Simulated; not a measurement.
# Run report: TiO2, band-structure calculation

- system: TiO2 (slab, 3 atoms in the cell)
- method: DFT PBE+D3(BJ), scalar-relativistic, plane waves, PAW, no spin polarisation

It belongs to a series of runs on one base structure; here: field of +0.10 V/A along the normal, atoms held. Figures and captions count atoms from 1; the log counts them from 0 in places.

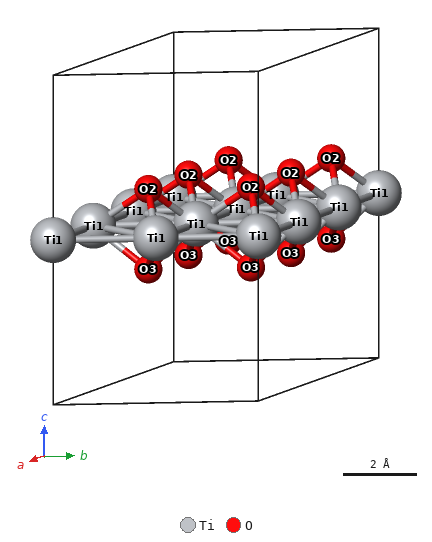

**Figure 1.** The input geometry (ball-and-stick view of the 3 × 2 repeat of the cell, with the vacuum cut short, seen slightly off an axis; atoms are numbered from 1 in the order of the input). An atom can appear more than once, as a periodic image. Near neighbours in the periodic cell (some may lie outside the picture): Ti has 6 O at 2.00 Å and 6 Ti at 2.87 Å; O has 3 Ti at 2.00 Å.

### Results in brief

- outcome: converged
- electrons treated: 24
- free energy: −3637.3860 eV
- Fermi energy: −7.949 eV
- gap on the k-point mesh: 1.24 eV
- gap on the band path: 1.23 eV
- largest force (length of the vector): 0.063 eV/Å
- hardware: 2 threads of Arm Neoverse V1, 24 GiB of memory available, shared host
- wall time: 9 s (CPU time 18 s)
- peak memory: 0.42 GiB

### Notes

The program warns: the exchange-correlation potential is rough where the density is thin.

### Input file
```yaml
crystal:
  lattice:
    - [2.870146256, 0.0, 0.0]
    - [-1.435073128, 2.4856195703, 0.0]
    - [0.0, 0.0, 32.0]
  atoms:
    - { symbol: Ti, position: [0.0, 0.0, 0.5] }
    - { symbol: O, position: [0.3333333333, 0.6666666667, 0.535227856] }
    - { symbol: O, position: [0.3333333333, 0.6666666667, 0.464772144] }
  periodic: [true, true, false]
basis:
  ecutwfc: 420
kpoints:
  mp_grid: { grid: [12, 12, 1] }
  band_path:
    path:
      - [0, 0, 0]
      - [0.5, 0, 0]
      - [0.3333333333333, 0.3333333333333, 0]
      - [0, 0, 0]
    npoints: 8
hamiltonian:
  xc: pbe
  dispersion: d3bj
scf:
  occupations: { method: gaussian, width: 0.02 }
output:
  forces: true
  stress: true
  eigenvalues: true
  write_density: true
  write_potential: true
  elf: true
  volumetric_format: npy
efield:
  axis: 3
  amplitude: 0.1
```

Command:
```bash
dft run input.yaml --threads 2 --pin off --max-ram 5120MiB --backend cpu --events-out ev --progress --plain --runs-dir out
```

### Log
```
Engine: dft, aarch64-unknown-linux-gnu
Pseudopotentials: kind: paw
Pseudopotential: Ti, paw, valence charge 12, recommended cutoff 420 eV (normal), Ti.paw
Pseudopotential: O, paw, valence charge 6, recommended cutoff 420 eV (normal), O.paw
Functional definition: PBE
  parameter kappa = 0.804
  parameter beta = 0.06672455060314922
  exchange = pbe_x(kappa = kappa, mu = beta*pi^2/3)
  correlation = pbe_c(beta = beta)
Crystal: 3 atoms, lattice volume = 228.291 Å³
Basis set: ecut = 420 eV, 4463 PW (Γ), exchange–correlation on 40×40×432 points (8 copies of the dense FFT grid, shifted against one another)
Bands: 16, of which v1, the nominal top of the filled ones, is band 12 counted from 1 (11 counted from 0)
Symmetry: 6 space group operations
k-points: 19 of 144 (time reversal used)
Non-local potential: Ti, projectors of the file, l = 0: 3, l = 1: 2, l = 2: 3, l = 3: 1
Non-local potential: O, projectors of the file, l = 0: 2, l = 1: 2, l = 2: 1
PAW form: soft (Blöchl's): semilocal exchange-correlation on the pseudo side does not see the compensation charge
PAW one-centre angular grid: Ti, 590 points (default); XC on 64 Gauss nodes
PAW one-centre angular grid: O, 110 points (default); XC on 64 Gauss nodes
Initial density: superposition of atomic densities (neutral atoms: chi_scale 0, normalization atom, screened)
Initial wavefunctions: pseudopotential atomic-orbital guess
Functional: x = pbe(κ = 0.804, μ = 0.2195149727645171), c = pbe(β = 0.06672455060314922)
SCF iter   1: F=—  HF=-3641.516276 eV  |F-HF|=—  |Δ(HF+E_count)|=         —  Δρ=8.49e-2  dr2=1.88e1  ethr=3.10e-3  p=0.016 e·Å  V_vac-E_F(+/−)=10.50/9.21 eV  ⟨swp⟩=12.9  Hψ=2589  notcnv=0
efield: sawtooth ramp at fractional position 0.7812 (placed from the atoms, in the widest stretch of the axis that holds none; the zero of the levels goes with the place), width 0.4375; the density the first Hamiltonian is built on has a dipole p = 0.016 e·Å; `efield.dipole_correction` is off, so that where the cell repeats along the axis the dipole's images put a field D = 1.30e-2 V/Å through it; the planar-averaged density in the ramp window peaks in size at 1.9e-6 e/Å³
preconditioner: auto → Resta (q_TF=auto, 1.874 Å⁻¹)  ε∞=1.6  [insulator: Δε(μ)=4.616 eV  Ē_g=12.702 eV  σ=0.020 eV  W_gap=1.00  n_scr=18 (ndim 8)  ℏωp=9.8 eV  f_vac=0.816  D(μ)=0.00/eV (n_scr^D=0)  ε∞_Penn≈1.6  vacuum switching on, ρ_ref=1.2e-2 e/Å³]
SCF iter   2: F=—  HF=-3646.189708 eV  |F-HF|=—  |Δ(HF+E_count)|=    4.67e0  Δρ=2.00e-1  dr2=1.18e2  ethr=3.10e-3  p=0.012 e·Å  V_vac-E_F(+/−)=10.10/8.71 eV  ⟨swp⟩=6.2  Hψ=1354  notcnv=0  recentre
preconditioner: auto → LDOS  [insulator: Δε(μ)=0.028 eV  Ē_g=7.993 eV  σ=0.020 eV  W_gap=0.63  n_scr=18 (ndim 8)  ℏωp=9.8 eV  f_vac=0.824  D(μ)=5.00/eV (n_scr^D=20)  ε∞_Penn≈2.5  β→1.0]
SCF iter   3: F=—  HF=-3638.747540 eV  |F-HF|=—  |Δ(HF+E_count)|=    7.44e0  Δρ=4.98e-2  dr2=7.10e0  ethr=3.10e-3  p=0.014 e·Å  V_vac-E_F(+/−)=9.20/7.85 eV  ⟨swp⟩=5.2  Hψ=1164  notcnv=0  defer=5
SCF iter   4: F=—  HF=-3637.453124 eV  |F-HF|=—  |Δ(HF+E_count)|=    1.29e0  Δρ=1.23e-2  dr2=4.53e-1  ethr=3.10e-3  p=0.016 e·Å  V_vac-E_F(+/−)=8.42/7.12 eV  ⟨swp⟩=4.2  Hψ=941  notcnv=0  defer=1
SCF iter   5: F=—  HF=-3637.417637 eV  |F-HF|=—  |Δ(HF+E_count)|=   3.55e-2  Δρ=7.38e-3  dr2=3.41e-1  ethr=1.89e-3  p=-0.011 e·Å  V_vac-E_F(+/−)=8.92/6.93 eV  ⟨swp⟩=3.6  Hψ=603  notcnv=0
SCF iter   6: F=—  HF=-3637.385166 eV  |F-HF|=—  |Δ(HF+E_count)|=   3.25e-2  Δρ=1.93e-3  dr2=8.45e-3  ethr=1.42e-3  p=0.016 e·Å  V_vac-E_F(+/−)=8.54/7.24 eV  ⟨swp⟩=2.6  Hψ=547  notcnv=0
SCF iter   7: F=—  HF=-3637.386242 eV  |F-HF|=—  |Δ(HF+E_count)|=   1.08e-3  Δρ=9.33e-4  dr2=1.86e-3  ethr=3.52e-5  p=0.013 e·Å  V_vac-E_F(+/−)=8.61/7.24 eV  ⟨swp⟩=4.1  Hψ=873  notcnv=0
SCF iter   8: F=—  HF=-3637.385954 eV  |F-HF|=—  |Δ(HF+E_count)|=   2.88e-4  Δρ=3.75e-4  dr2=3.22e-4  ethr=7.73e-6  p=0.013 e·Å  V_vac-E_F(+/−)=8.61/7.24 eV  ⟨swp⟩=3.8  Hψ=656  notcnv=0
SCF iter   9: F=—  HF=-3637.385928 eV  |F-HF|=—  |Δ(HF+E_count)|=   2.57e-5  Δρ=6.27e-5  dr2=1.09e-5  ethr=1.34e-6  p=0.013 e·Å  V_vac-E_F(+/−)=8.61/7.24 eV  ⟨swp⟩=2.6  Hψ=566  notcnv=0
SCF iter  10: F=—  HF=-3637.386024 eV  |F-HF|=—  |Δ(HF+E_count)|=   9.61e-5  Δρ=1.01e-5  dr2=1.06e-7  ethr=4.17e-10  p=0.013 e·Å  V_vac-E_F(+/−)=8.61/7.24 eV  ⟨swp⟩=18.4  Hψ=4021  notcnv=0
SCF iter  11: F=-3637.386025 eV  HF=-3637.386025 eV  |F-HF|=7.31e-8  |Δ(HF+E_count)|=   8.97e-7  Δρ=2.61e-6  dr2=1.86e-8  ethr=4.17e-10  p=0.013 e·Å  V_vac-E_F(+/−)=8.61/7.24 eV  ⟨swp⟩=15.9  Hψ=2993  notcnv=0
SCF 1 converged in 11 iterations: F = -3637.386025 eV  dr2 = 1.86e-8
  greatest PAW one-centre occupation: 0.999 electrons in one spin orbital (limit 2), on the Ti atom at site 0 (counted from 0), in its partial waves of l = 0
```

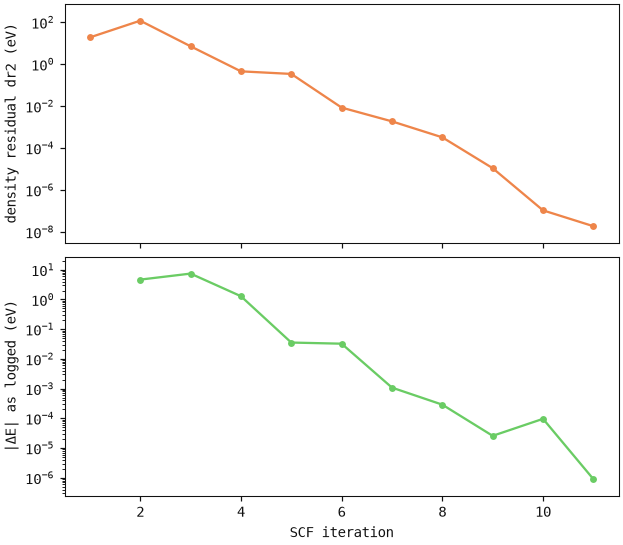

**Figure 2.** Convergence of the self-consistent field: density residual dr2 and size of the energy change against the SCF iteration. The residual comes down, with one marked jump up, by a factor of about 6, at step 2.

```
NSCF: frozen V_eff on 25 k-points
efield: sawtooth ramp at fractional position 0.7812 (kept from the solve that this one continues, or follows in the run), width 0.4375; the density the first Hamiltonian is built on has a dipole p = 0.013 e·Å; `efield.dipole_correction` is off, so that where the cell repeats along the axis the dipole's images put a field D = 1.06e-2 V/Å through it; the planar-averaged density in the ramp window peaks in size at 2.0e-6 e/Å³
WARN: The output density's exchange-correlation potential varies sharply where the density is thin. Do not read a vacuum level from v_tot or v_xc, or from such a field of the output density. On a cell that repeats whose density bears no net charge and no dipole along the vacuum's axis use v_es (v_loc + v_h of the components); under efield.dipole_correction with no amplitude use v_es + v_field, which holds any external_charges[].barrier, or the levels of the report's work_function block, which leave it out; under a non-zero efield.amplitude the vacuum is tilted and has no level; on a cell that repeats and bears such a dipole with no correction it is tilted too, and efield.dipole_correction with no amplitude gives each side of its ramp a level where efield: is served; in a cell that repeats whose density bears a net charge (total_charge, or a fill off its count) it is curved and has none; of a slab under crystal.periodic whose density bears no net charge use v_es, which has a level on each side, short of where the two are joined; of another it falls or rises all the way out and has none; of a slab beside external_charges read slab_vacuum_level instead, which it has where they leave it neutral. The grid or the basis barely resolves most such structure, and the values can differ between equally converged runs; as a rule a tighter scf.convergence.dr2_threshold does not remove it. Where the density itself ripples (under the LDA too) a higher basis.ecutwfc lessens it. The files hold the spikes' plane waves up to the density's cutoff. Files: v_tot_of_output_density and the like, and their columns of v_z.tsv (output.write_potential); v_xc_of_output_density and the like, and their columns of v_comp_z.tsv (output.write_potential_components). Measured: with its Gaussian average of σ = 0.25 Å subtracted twice, the exchange-correlation potential is over 0.1 eV at 18 of the grid points where the equally averaged density (valence and model cores) is under 1e-3 e/Å³, and 0.131 eV at the most among them, at an averaged density of 1.9e-7 e/Å³. The input density's (outcome.potential() and, of a run that writes arrays, v_tot and v_xc) is over 0.1 eV, so measured, at 25 points of its own thin density, 0.115 eV at the most. See output.write_potential in the manual, Limitations
SCF converged after 11 iterations
Free energy (F): -3637.386025 eV
Harris-Foulkes:  -3637.386025 eV  (|F-HF|=7.31e-8)
Internal energy: -3637.386025 eV  (E = F + TS)
E sigma→0 (E₀):  -3637.386025 eV
Fermi energy:    -7.948921 eV
Dipole field:    D = 0.010581 V/Å  (p = 0.013349 e·Å, saw-weighted)
Work function:   not extracted (applied field tilts the vacuum); planar V_es + V_field profile in the machine report
Levels:          The Fermi level and band energies are counted from a zero that moves with the ramp; work functions are not
--- Per-component energies (eV) ---
  E_band       = -612.886285
  E_kinetic    = 622.279753
  E_local      = -52200.172476  (includes V_loc(G=0)·N_el)
  E_nonlocal   = 99.780968
  E_hartree    = 25707.493444
  E_xc         = -245.882674
  E_vxc        = -311.332568  (∫ρ·V_xc dr)
  E_paw        = -1361.121214  (= ΣΔE_a)
  E_vpaw       = -238.436128  (= ΣTr[D̂ρ^β])
  E_aug_tail   = 0.004996  (compensation charges beyond the density's cutoff)
  E_efield     = -0.001335  (sawtooth field / dipole correction)
  E_vefield    = -0.001335  (∫n·V_field dr)
  E_ewald      = 23740.662985
  E_disp       = -0.430474  (pairwise vdW)
  E_smearing   = -0.000000  (= −TS)
  E_closure    = -0.000000  (closes the sum)
  Σ components = -3637.386025   (vs F -3637.386025, Δ=0.00e0)
--- Forces (eV/Å), atoms counted from 1 ---
  atom   1  Ti     0.00000000     0.00000000     0.06266481
  atom   2  O      0.00000000     0.00000000    -0.03177673
  atom   3  O      0.00000000     0.00000000    -0.03090651
  max |Σ_I F_I| component: 1.84e-5 eV/Å
--- 2D stress c σ (N/m, compression-positive) ---
        0.003340       0.000000       0.000000
       -0.000000       0.003340       0.000000
        0.000000       0.000000       0.000000
  P = ½ c Tr σ = 0.0033 N/m
--- Band table (eV; the first three rows and the last of 19) ---
  k-point 0: bands = ["-65.2389", "-41.4409", "-41.2124", "-41.2124", "-26.4986", "-24.6727", "-13.0255", "-11.4437", "-11.4437", "-10.1116", "-10.1116", "-8.8111", "-5.3888", "-4.2881", "-4.2881", "-4.2668"]
  k-point 1: bands = ["-65.2317", "-41.4286", "-41.2649", "-41.2226", "-26.4219", "-24.6816", "-12.9368", "-11.6018", "-11.3571", "-10.2899", "-10.2183", "-8.7192", "-5.6177", "-4.3456", "-4.2989", "-4.1847"]
  k-point 2: bands = ["-65.2119", "-41.4061", "-41.3949", "-41.2502", "-26.2148", "-24.7059", "-12.7600", "-11.8967", "-11.1180", "-10.6783", "-10.4879", "-8.6092", "-6.1470", "-4.3791", "-4.3751", "-4.0505"]
  k-point 18: bands = ["-65.1163", "-41.8060", "-41.6316", "-41.2309", "-25.2638", "-24.8009", "-13.0144", "-11.6807", "-11.6724", "-11.5564", "-10.2634", "-8.9842", "-7.1679", "-5.5297", "-3.5732", "-3.5098"]
```

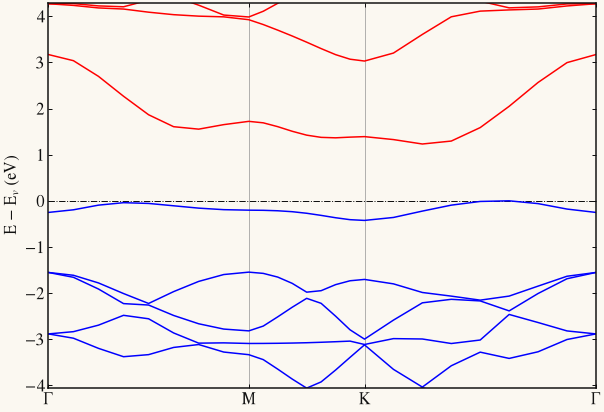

**Figure 3.** Band structure along Γ–M–K–Γ, with energies from the valence-band top. There is a gap of 1.23 eV on this path, indirect, from between K and Γ to between K and Γ.

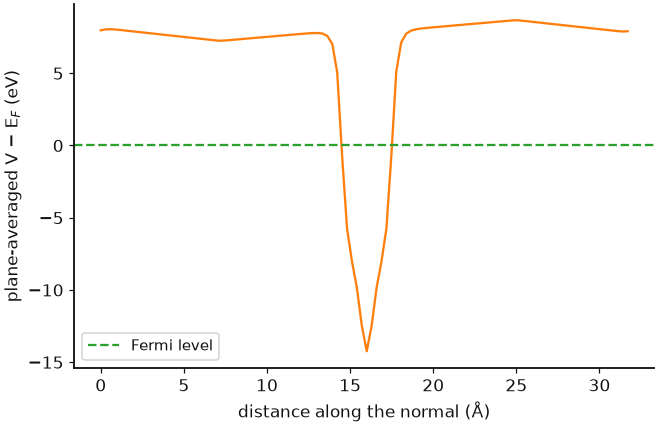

**Figure 4.** Plane average of the electrostatic potential energy of an electron across the cell, from the Fermi level.

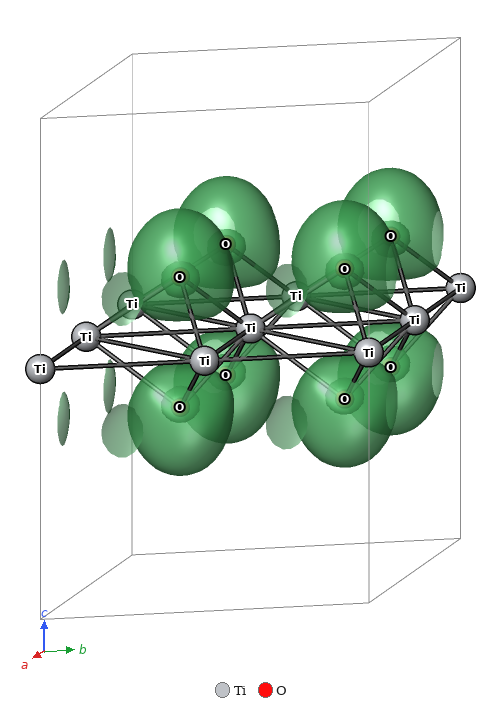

**Figure 5.** Isosurface of the ELF at 0.65 (green), seen slightly off an axis. Core shells and regions of very low density are left out. Sticks mark near contacts. Along the contacts the grid gives the following. Ti–O (2.00 Å): the ELF is about 0.25 at the midpoint. Ti–Ti (2.87 Å): the ELF is about 0.15 at the midpoint. Core electrons are frozen (PAW), so the fields are smoothed inside the atomic spheres.

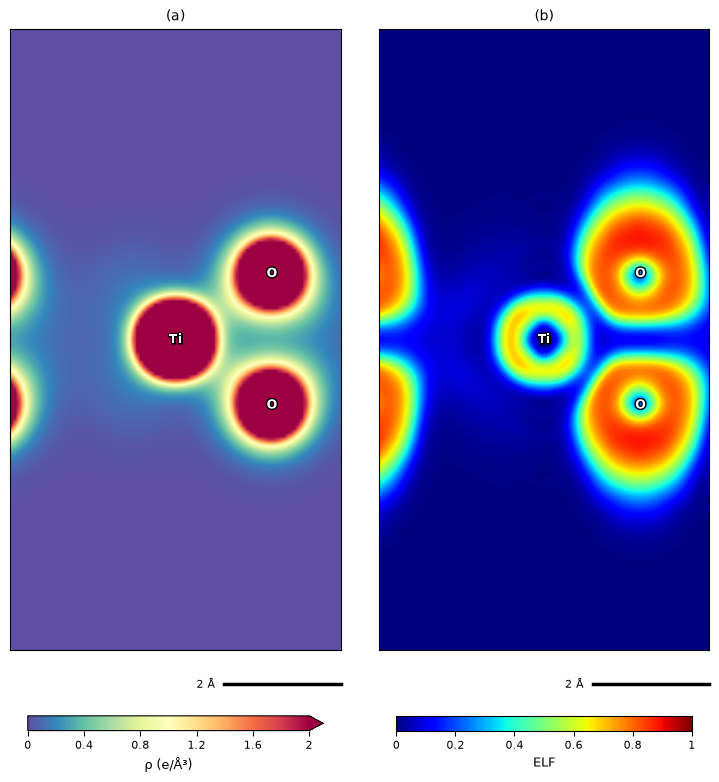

**Figure 6.** (a) valence pseudo-density; (b) electron localisation function on the (110) plane of the calculation cell, a cut from vacuum to vacuum. Ti–O (2.00 Å): ρ at the midpoint is about 0.66 e/Å³; the ELF is about 0.25 at the midpoint. The density dies away to nearly zero in the vacuum. The strong features right at Ti lie inside the PAW spheres (semicore, d or f shells) and say nothing about bonding.
